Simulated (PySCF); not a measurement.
```yaml
atoms:
  - { symbol: C, position_ang: [3.8151, -0.0407, 0.0212] }
  - { symbol: C, position_ang: [2.3746, 0.0379, 0.0126] }
  - { symbol: C, position_ang: [1.1733, 0.1143, -0.0053] }
  - { symbol: C, position_ang: [-0.2336, 0.1591, 0.0371] }
  - { symbol: N, position_ang: [-0.9506, 0.7860, -0.7998] }
  - { symbol: C, position_ang: [-2.3433, 0.6203, -0.4852] }
  - { symbol: C, position_ang: [-2.4310, -0.1401, 0.8639] }
  - { symbol: C, position_ang: [-0.9877, -0.5872, 1.1217] }
  - { symbol: H, position_ang: [4.1799, -0.3094, -0.9699] }
  - { symbol: H, position_ang: [4.1462, -0.7915, 0.7387] }
  - { symbol: H, position_ang: [4.2357, 0.9256, 0.2997] }
  - { symbol: H, position_ang: [-2.8111, 0.0658, -1.3051] }
  - { symbol: H, position_ang: [-2.8142, 1.6055, -0.4460] }
  - { symbol: H, position_ang: [-3.1193, -0.9806, 0.8037] }
  - { symbol: H, position_ang: [-2.7750, 0.5285, 1.6528] }
  - { symbol: H, position_ang: [-0.6192, -0.3193, 2.1123] }
  - { symbol: H, position_ang: [-0.8468, -1.6621, 0.9871] }
```

Geometry: GFN2-xTB.

All numbers below come from PySCF, PBE0/pcSseg-1, SCF density, gas phase, non-relativistic.

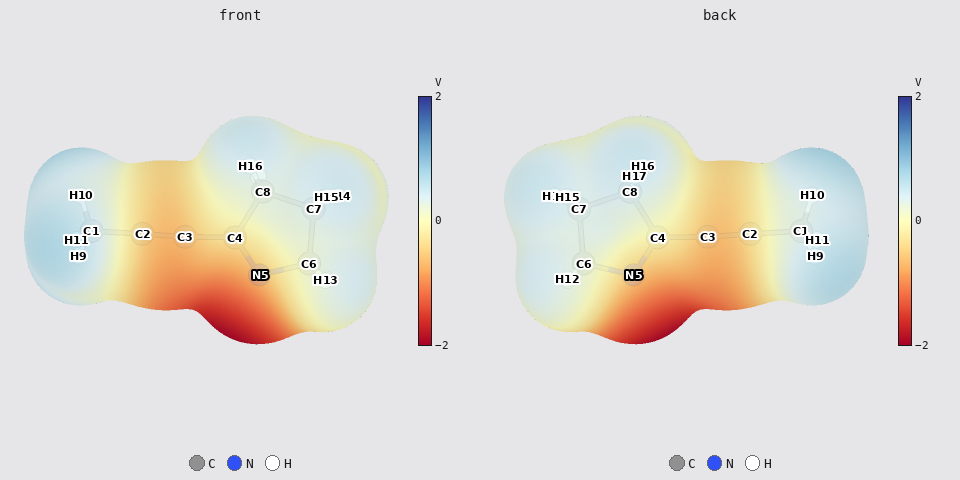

C7H9N (SMILES CC#CC1=NCCC1). The electrostatic potential painted on the density surface at 0.001 e/bohr³, seen from the front and from behind; the colour scale runs from red (negative) to blue (positive).

### Which sites attract a positive test charge, and which a negative one?

A positive charge is drawn to the negative regions and a negative charge to the positive ones. The most negative region (about −1.9 V, or −44 kcal/mol for a unit charge) lies over N5, the most positive (about +0.7 V, or +16 kcal/mol for a unit charge) over H9, H10 and H11. N5 is a likely acceptor of a hydrogen bond.

Run time: the PBE0/pcSseg-1 NMR shielding run behind this (17 atoms in its input) took 27 s on one thread of Arm Neoverse V2, with a peak memory of 0.81 GiB. The host was shared with other jobs.
